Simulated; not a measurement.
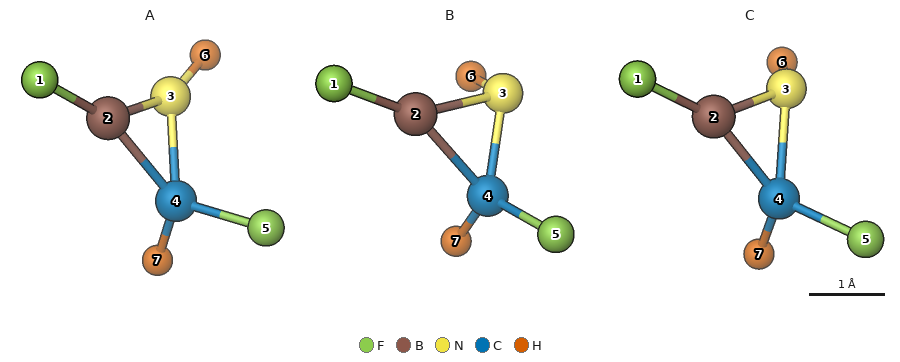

3 geometries from one relaxation of CH2BF2N, in shuffled order. The picture is a ball-and-stick view, seen from a free direction.

The run prepares the start of a later molecular dynamics calculation, from a guessed geometry.

These are results of RKS PBE0-D4/6-31G, not measurements. Set-up: no spin polarisation; force threshold 0.02 eV/Å; at most 40 steps.

Order the frames from highest to lowest energy.

B, C, A. They are steps 0, 2, 12, at +173.6 kJ/mol, +37.6 kJ/mol relative to the last. The energy falls by 173.6 kJ/mol in 11 accepted moves (12 points after the start). Largest force component: 4.4 eV/Å at the start, 0.0043 eV/Å at the end. The line search rejected the trial step at point 4 of the run, counted from 0. H6 moves most after the best rigid fit: 0.55 Å. Largest moves by element: H 0.55 Å, N 0.45 Å, F 0.24 Å, C 0.18 Å, B 0.13 Å. Among the contacts that change: B2–N3 1.541 → 1.365 Å, B2–C4 1.619 → 1.543 Å, N3–H6 1.069 → 1.005 Å, N3–C4 1.406 → 1.470 Å. Bond angles that change, for instance: B2–N3–H6 107.4° → 158.3°, C4–N3–H6 108.2° → 135.9°, F5–C4–H7 122.1° → 108.2°.

Time and hardware: the PBE0-D4/6-31G relaxation behind this (7 atoms in its input) needed 23 s on one thread of Arm Neoverse V1. Launch command: `dft run input.yaml --threads 1 --pin off --max-ram 2048MiB --backend cpu --events-out ev --progress --plain --runs-dir out`. The host was shared with other jobs. The program was a development build.
